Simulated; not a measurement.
# Single-point calculation of MgOF (part 1 of 3)

MgOF (slab, 3 atoms in the cell), computed with DFT PBE+D3(BJ), scalar-relativistic, plane waves, PAW, PAW set soft_1, spin-polarised.

Figures and captions count atoms from 1; the log counts them from 0 in places.

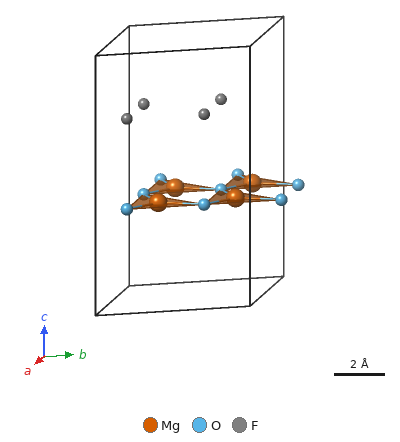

Fig. 1: The input geometry (polyhedral view of the 2 × 2 repeat of the cell, with the vacuum cut short, seen slightly off an axis; polyhedra are completed across the faces of the cell). An atom can appear more than once, as a periodic image.

The input:
```yaml
crystal:
  lattice:
    - [3.2945171183, 0.0, 0.0]
    - [-1.6472585592, 2.8531355176, 0.0]
    - [0.0, 0.0, 17.0]
  atoms:
    - { symbol: Mg, position: [0.3333333333, 0.6666666667, 0.2352941176] }
    - { symbol: O, position: [0.6666666667, 0.3333333333, 0.2352941176] }
    - { symbol: F, position: [0.6666666667, 0.3333333333, 0.4547058824], spin: 1.0 }
basis:
  ecutwfc: 420
kpoints:
  mp_grid: { grid: [9, 9, 1] }
hamiltonian:
  xc: pbe
  pseudopotentials: { kind: paw, paw: { folder: soft_1 } }
  dispersion: d3bj
scf:
  occupations: { method: gaussian, width: 0.05 }
output:
  forces: true
  eigenvalues: true
  populations: true
magnetization:
  spin_polarized: true
efield:
  axis: 3
  dipole_correction: true
  ramp_width: 0.04
```

Run as:
```bash
dft run input.yaml --threads 1 --pin off --max-ram 3072MiB --backend cpu --events-out ev --progress --plain --runs-dir out
```

The program's output:
```
Engine: dft, aarch64-unknown-linux-gnu
Pseudopotentials: kind: paw
Pseudopotential: Mg, paw, valence charge 10, recommended cutoff 420 eV (normal), [file]
Pseudopotential: O, paw, valence charge 6, recommended cutoff 420 eV (normal), [file]
Pseudopotential: F, paw, valence charge 7, recommended cutoff 420 eV (normal), [file]
Functional definition: PBE
  parameter kappa = 0.804
  parameter beta = 0.06672455060314922
  exchange = pbe_x(kappa = kappa, mu = beta*pi^2/3)
  correlation = pbe_c(beta = beta)
Crystal: 3 atoms, lattice volume = 159.795 Å³
Basis set: ecut = 420 eV, 3165 PW (Γ), exchange–correlation on 48×48×240 points (8 copies of the dense FFT grid, shifted against one another)
Bands: 16, of which v1, the nominal top of the filled ones, is band 12 counted from 1 (11 counted from 0)
Symmetry: 6 space group operations
k-points: 12 of 81 (time reversal used)
Non-local potential: Mg, projectors of the file, l = 0: 3, l = 1: 2, l = 2: 1
Non-local potential: O, projectors of the file, l = 0: 2, l = 1: 2, l = 2: 1
Non-local potential: F, projectors of the file, l = 0: 2, l = 1: 2, l = 2: 1
PAW form: soft (Blöchl's): semilocal exchange-correlation on the pseudo side does not see the compensation charge
PAW one-centre angular grid: Mg, 110 points (default); XC on 64 Gauss nodes
PAW one-centre angular grid: O, 110 points (default); XC on 64 Gauss nodes
PAW one-centre angular grid: F, 110 points (default); XC on 64 Gauss nodes
Starting moments: Σ|m| = 1 μB on 1 of 3 sites
Initial wavefunctions: pseudopotential atomic-orbital guess
Functional: x = pbe(κ = 0.804, μ = 0.2195149727645171), c = pbe(β = 0.06672455060314922)
```

Run time: the PBE+D3(BJ) single point behind this (3 atoms in its input) needed 29 s (wall time) on one thread of Arm Neoverse V1, with a peak memory of 0.43 GiB. The host was shared with other jobs. The program was a development build.
